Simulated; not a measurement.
# Run report: Si2H7Br, nudged elastic band (part 2 of 2)

The same run, continued: Si2H7Br; RKS B3LYP-D4/def2-SVP. It belongs to a series of runs on one base structure; here: band between the two ends.

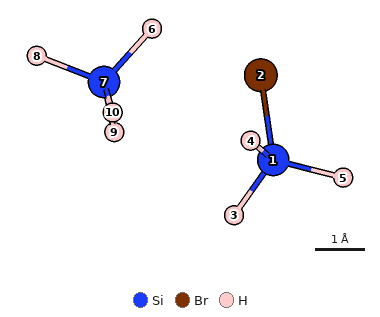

The input geometry (ball-and-stick view, seen at a tilt; atoms are numbered from 1 in the order of the input).

The last band as extended XYZ, continued
```
10
Properties=species:S:1:pos:R:3:forces:R:3 image=4 energy=-85904.77289
Si   -1.8741   -0.0289   -0.0407   -0.1055  -0.0745  -0.0218
Br   -1.2240   -2.0473   -0.8073   -0.1020   0.0494   0.1324
H    -2.3578    0.7330   -1.2182   -0.1325   0.0221   0.0205
H    -0.8051    0.7683    0.6188    0.0036  -0.1722  -0.0327
H    -2.9131   -0.3064    0.9737   -0.2284   0.0581  -0.0060
H     0.8033   -0.2481   -0.8626    0.1746   0.0756  -0.0840
Si    1.8415    0.1796    0.1012    0.0914  -0.0003  -0.0594
H     1.4167   -0.1524    1.4923    0.0312  -0.0269  -0.0442
H     3.0886   -0.5516   -0.2404    0.1770   0.0474   0.0574
H     2.0239    1.6538   -0.0170    0.0906   0.0213   0.0379
10
Properties=species:S:1:pos:R:3:forces:R:3 image=5 energy=-85902.50563
Si   -1.2497    0.2463   -0.0117   -0.0335  -0.0263   0.0019
Br   -0.7650   -2.3297   -1.1745   -0.0017   0.0166  -0.0116
H    -1.8716    0.5734   -1.3104    0.0065   0.0071   0.0028
H    -0.8931    1.5601    0.6345    0.0055   0.0161   0.0125
H    -1.9621   -0.5380    1.0155   -0.0045   0.0053  -0.0003
H     0.0786   -0.6882   -0.4562    0.0192  -0.0270  -0.0072
Si    1.3840    0.2093    0.2247   -0.0036   0.0142  -0.0007
H     1.3238    0.1484    1.7066    0.0085   0.0110   0.0091
H     2.3421   -0.7681   -0.3467    0.0090  -0.0060   0.0077
H     1.6129    1.5864   -0.2819   -0.0055  -0.0112  -0.0142
10
Properties=species:S:1:pos:R:3:forces:R:3 image=6 energy=-85904.10329
Si   -1.1334    0.6726    0.0629    0.0081   0.0415   0.0336
Br   -0.6822   -2.9059   -0.9531   -0.0039  -0.0631  -0.0222
H    -1.5410    0.4814   -1.3577    0.0251   0.0062   0.0073
H    -1.4779    2.0609    0.4862   -0.0480   0.0362   0.0086
H    -1.8504   -0.2984    0.9352    0.0051   0.0147  -0.0068
H     0.3055   -1.8905   -0.7377    0.0296  -0.1228  -0.0415
Si    1.2032    0.4918    0.3405   -0.0279   0.0521   0.0141
H     1.5220    0.4759    1.7982    0.0342   0.0186  -0.0088
H     1.7923   -0.7482   -0.2628   -0.0629   0.0129  -0.0022
H     1.8620    1.6603   -0.3118    0.0406   0.0039   0.0178
10
Properties=species:S:1:pos:R:3:forces:R:3 image=7 energy=-85904.13143
Si   -1.1422    0.8039   -0.1790   -0.0058   0.0185  -0.0127
Br   -0.3780   -3.0151   -0.6958    0.0076   0.0021   0.0127
H    -1.4572    0.6510   -1.6293    0.0012   0.0033   0.0058
H    -1.6065    2.1517    0.2708    0.0057  -0.0076  -0.0017
H    -1.8841   -0.2303    0.5963   -0.0066  -0.0052   0.0042
H     0.2178   -2.7260    0.5700   -0.0034  -0.0184  -0.0071
Si    1.1779    0.6198    0.1946    0.0060   0.0027  -0.0030
H     1.4267    0.1880    1.6051    0.0012   0.0013  -0.0059
H     1.8020   -0.3830   -0.7163   -0.0057   0.0097   0.0051
H     1.8436    1.9400   -0.0165   -0.0002  -0.0063   0.0026
10
Properties=species:S:1:pos:R:3:forces:R:3 image=8 energy=-85904.14658
Si   -1.1929    0.8191   -0.2628   -0.0002   0.0025  -0.0011
Br   -0.3480   -2.9547   -0.3546    0.0053   0.0007   0.0041
H    -1.5710    0.0870   -1.5047   -0.0015   0.0001   0.0011
H    -1.5413    2.2616   -0.4407    0.0007  -0.0029  -0.0016
H    -1.9834    0.2829    0.8835    0.0017   0.0018  -0.0003
H     0.6077   -2.8796    0.7045   -0.0043  -0.0037  -0.0045
Si    1.1193    0.6238    0.1667   -0.0024   0.0022   0.0018
H     1.3887   -0.4381    1.1825    0.0016   0.0003  -0.0005
H     1.8684    0.2863   -1.0791   -0.0012   0.0004   0.0006
H     1.6525    1.9117    0.7045    0.0002  -0.0015   0.0004
```

The run was set up as follows.

Input
```yaml
crystal:
  periodic: [false, false, false]
  atoms:
    - { symbol: Si, position_ang: [-1.977219, 0.100207, -0.538498] }
    - { symbol: Br, position_ang: [-1.569928, -2.100809, -0.413335] }
    - { symbol: H, position_ang: [-1.5332, 0.5952, -1.867942] }
    - { symbol: H, position_ang: [-1.222299, 0.78462, 0.543863] }
    - { symbol: H, position_ang: [-3.437249, 0.32281, -0.362769] }
    - { symbol: H, position_ang: [1.210311, -0.89615, 1.405424] }
    - { symbol: Si, position_ang: [1.94811, 0.056371, 0.53023] }
    - { symbol: H, position_ang: [3.381828, -0.342875, 0.440537] }
    - { symbol: H, position_ang: [1.346113, 0.04756, -0.834392] }
    - { symbol: H, position_ang: [1.853534, 1.433065, 1.096682] }
basis:
  gaussian: { orbitals: def2-SVP }
hamiltonian:
  xc: b3lyp
  dispersion: d4
neb:
  order_check: false
  images: 7
  f_tol: 0.05
  max_iterations: 60
  final_atoms:
    - { symbol: Si, position_ang: [-1.19293355, 0.81913059, -0.2628376] }
    - { symbol: Br, position_ang: [-0.34804245, -2.95471181, -0.35463612] }
    - { symbol: H, position_ang: [-1.57104285, 0.0869899, -1.50471559] }
    - { symbol: H, position_ang: [-1.54125906, 2.26164121, -0.44065628] }
    - { symbol: H, position_ang: [-1.98340513, 0.28285487, 0.88354244] }
    - { symbol: H, position_ang: [0.60768581, -2.87957763, 0.70451377] }
    - { symbol: Si, position_ang: [1.11932224, 0.62377326, 0.16672384] }
    - { symbol: H, position_ang: [1.38874585, -0.43806432, 1.1824764] }
    - { symbol: H, position_ang: [1.86843685, 0.28630193, -1.07911727] }
    - { symbol: H, position_ang: [1.65249329, 1.911661, 0.70450642] }
  initial_path:
    images:
      - { positions_ang: [[-1.977219, 0.100207, -0.538498], [-1.569928, -2.100809, -0.413335], [-1.5332, 0.5952, -1.867942], [-1.222299, 0.78462, 0.543863], [-3.437249, 0.32281, -0.362769], [1.210311, -0.89615, 1.405424], [1.94811, 0.056371, 0.53023], [3.381828, -0.342875, 0.440537], [1.346113, 0.04756, -0.834392], [1.853534, 1.433065, 1.096682]] }
      - { positions_ang: [[-1.77438487, 0.13807827, -0.42155564], [-1.46516531, -2.16387426, -0.51015295], [-1.47157005, 0.56271524, -1.77614836], [-1.17933002, 0.99881737, 0.52407708], [-3.13944447, 0.18282529, -0.07946581], [0.8863909, -0.90158226, 1.07691748], [1.81523337, 0.08921496, 0.45744627], [3.04296336, -0.3807831, 0.67333134], [1.52690316, -0.00509533, -0.87927075], [1.75840493, 1.47968284, 0.93462135]] }
      - { positions_ang: [[-1.57155073, 0.17594953, -0.30461327], [-1.36040262, -2.22693952, -0.6069709], [-1.4099401, 0.53023048, -1.68435472], [-1.13636103, 1.21301473, 0.50429116], [-2.84163995, 0.04284058, 0.20383737], [0.56247081, -0.90701452, 0.74841095], [1.68235673, 0.12205892, 0.38466254], [2.70409871, -0.41869121, 0.90612567], [1.70769332, -0.05775067, -0.9241495], [1.66327587, 1.52630068, 0.7725607]] }
      - { positions_ang: [[-1.3687166, 0.2138208, -0.18767091], [-1.25563993, -2.29000478, -0.70378885], [-1.34831016, 0.49774571, -1.59256108], [-1.09339205, 1.4272121, 0.48450524], [-2.54383542, -0.09714414, 0.48714056], [0.23855071, -0.91244678, 0.41990443], [1.5494801, 0.15490288, 0.31187881], [2.36523407, -0.45659931, 1.13892001], [1.88848348, -0.110406, -0.96902825], [1.5681468, 1.57291852, 0.61050004]] }
      - { positions_ang: [[-1.16588247, 0.25169207, -0.07072855], [-1.15087723, -2.35307004, -0.8006068], [-1.28668021, 0.46526095, -1.50076744], [-1.05042307, 1.64140947, 0.46471932], [-2.2460309, -0.23712885, 0.77044374], [-0.08536938, -0.91787904, 0.09139791], [1.41660347, 0.18774684, 0.23909508], [2.02636942, -0.49450742, 1.37171435], [2.06927364, -0.16306134, -1.01390701], [1.47301774, 1.61953636, 0.44843939]] }
      - { positions_ang: [[-1.17264524, 0.3935517, -0.11875581], [-0.95016854, -2.50348048, -0.68911413], [-1.35777087, 0.37069319, -1.50175447], [-1.17313207, 1.7964674, 0.23837542], [-2.18037446, -0.10713292, 0.79871842], [0.08789441, -1.40830369, 0.24467687], [1.34228316, 0.29675345, 0.22100227], [1.86696353, -0.48039664, 1.32440486], [2.01906444, -0.05072052, -1.03020957], [1.51788662, 1.69256752, 0.51245615]] }
      - { positions_ang: [[-1.17940801, 0.53541133, -0.16678308], [-0.74945984, -2.65389093, -0.57762146], [-1.42886153, 0.27612543, -1.50274151], [-1.29584107, 1.95152534, 0.01203152], [-2.11471801, 0.02286301, 0.82699309], [0.26115821, -1.89872833, 0.39795584], [1.26796285, 0.40576005, 0.20290946], [1.70755764, -0.46628587, 1.27709537], [1.96885524, 0.0616203, -1.04651214], [1.56275551, 1.76559868, 0.57647291]] }
      - { positions_ang: [[-1.18617078, 0.67727096, -0.21481034], [-0.54875114, -2.80430137, -0.46612879], [-1.49995219, 0.18155767, -1.50372855], [-1.41855006, 2.10658327, -0.21431238], [-2.04906157, 0.15285894, 0.85526776], [0.43442201, -2.38915298, 0.5512348], [1.19364255, 0.51476665, 0.18481665], [1.54815175, -0.4521751, 1.22978589], [1.91864604, 0.17396111, -1.0628147], [1.6076244, 1.83862984, 0.64048967]] }
      - { positions_ang: [[-1.19293355, 0.81913059, -0.2628376], [-0.34804245, -2.95471181, -0.35463612], [-1.57104285, 0.0869899, -1.50471559], [-1.54125906, 2.26164121, -0.44065628], [-1.98340513, 0.28285487, 0.88354244], [0.60768581, -2.87957763, 0.70451377], [1.11932224, 0.62377326, 0.16672384], [1.38874585, -0.43806432, 1.1824764], [1.86843685, 0.28630193, -1.07911727], [1.65249329, 1.911661, 0.70450642]] }
```

Command:
```bash
dft run input.yaml --threads 2 --pin off --max-ram 3072MiB --backend cpu --events-out ev --progress --plain --runs-dir out
```

Key numbers

```tsv
quantity	value
outcome	converged
highest image above the start	2.468 eV
highest image above the end	1.641 eV
hardware	2 threads of AMD EPYC (Zen 3), 24 GiB of memory available, shared host
wall time	7 min (CPU time 13 min)
peak memory	0.25 GiB
```

Whether the highest image is a saddle point, and of what order, was not checked.
